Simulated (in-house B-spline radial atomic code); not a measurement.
System: Og⁵⁸⁺ in [Kr] 4d10 4f14. All runs are linear response, non-relativistic, without spin-orbit coupling, computed with an in-house B-spline radial code. Wanted, and plotted below: the lowest ¹P (full response) and ³P (Tamm-Dancoff) excitations, 4f→5d, by B97-1, BP86, HSE06, PBE, TDHF and exchange-only LDA.

The ¹P energy runs from 1313 eV (PBE) to 1339 eV (TDHF), the ³P energy from 1302 eV (PBE) to 1327 eV (TDHF). The gap between the two (full singlet less Tamm-Dancoff triplet) is smallest for BP86 (10.4 eV) and largest for TDHF (11.7 eV). Relativity, absent here, matters at this nuclear charge. Spin-orbit splitting, absent here, is large and would split and mix these terms.

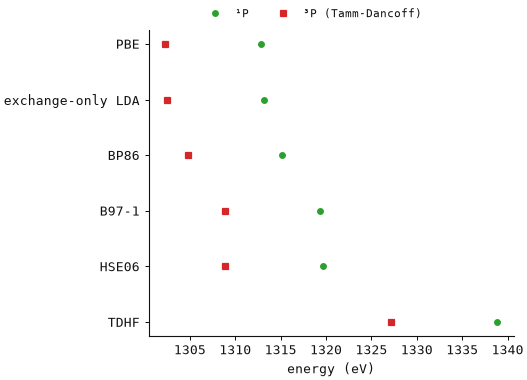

Run times: 6 timed runs behind this needed 3.6 to 5.8 s of wall time each (median 4.2 s), on one thread of Arm Neoverse N1. The hosts were shared with other jobs, which can slow a run.
